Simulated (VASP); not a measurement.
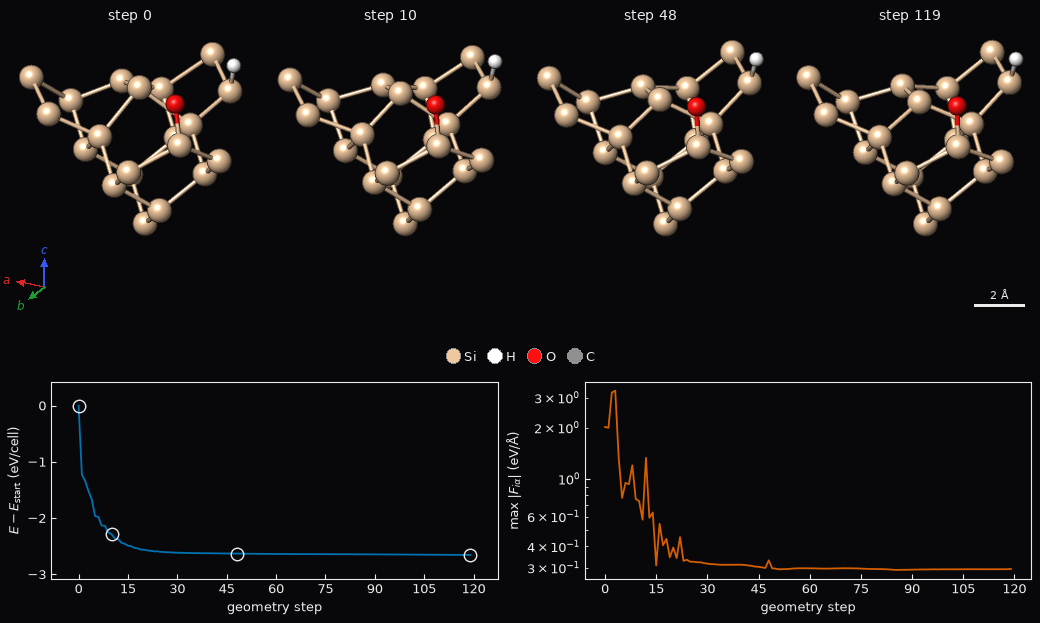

Frames of a relaxation of a slab of composition Si$_{48}$H$_{20}$CO, marked on the history of the run. Style: ball-and-stick. Shown: the atoms within 5.8 Å of the atom that moves most (axes of the cell of the calculation, outlined in the plane, without the vacuum (origin shifted)), from a free direction.

The run lets the atoms move in a fixed cell. 24 atoms are held fixed.

These are results of VASP 6.6.1, Kohn-Sham DFT of a periodic cell, PBE with D3(BJ), VASP PAW PBE potentials, recommended, not measurements.

The input:
```
PREC = Accurate
ENCUT = 400
EDIFF = 1E-6
ISMEAR = 0
SIGMA = 0.05
LREAL = Auto
LASPH = T
NELM = 80
ALGO = Normal
ISIF = 2
LWAVE = F
LCHARG = F
GGA = PE
IVDW = 12
IBRION = 2
NSW = 120
EDIFFG = -0.03
ISYM = 0
NCORE = 4
```

Command:
```bash
cat potpaw_PBE.64/Si/POTCAR potpaw_PBE.64/H/POTCAR potpaw_PBE.64/O/POTCAR potpaw_PBE.64/C/POTCAR > POTCAR
mpirun -np 8 vasp_gam > vasp.out
```

### Describe the path.

The relaxation stopped without meeting its thresholds, so the last structure isn't shown to be converged. The energy falls by 2.655 eV per cell of the calculation in 119 geometry steps. Largest force component: 2 eV/Å at the start, 0.29 eV/Å at the end. The atom that moves furthest is a Si atom (0.67 Å along the normal (−c)). By element the largest moves are Si 0.67 Å, H 0.47 Å, C 0.27 Å, O 0.15 Å. The cell doesn't change. Some distances before and after: Si–Si 2.605 → 2.302 Å, Si–Si 2.605 → 2.384 Å, Si–Si 2.412 → 2.275 Å, Si–Si 2.264 → 2.374 Å. Among the angles between lasting bonds that change: Si–Si–Si 95.0° → 116.2°, Si–Si–Si 116.0° → 131.1°, Si–Si–Si 96.5° → 107.1°. From step 0 to 10: a Si atom moves most (0.26 Å), energy −2.284 eV per cell of the calculation. From step 10 to 48: a Si atom moves most (0.31 Å), energy −0.346 eV per cell of the calculation. From step 48 to 119: an H atom moves most (0.40 Å), energy −25.0 meV per cell of the calculation.

Timing: the PBE+D3(BJ) relaxation behind this (70 atoms in its input) lasted 44 min of wall time on 8 MPI ranks of Intel Xeon 6975P-C (Granite Rapids). The host was shared with other jobs, which can slow a run.
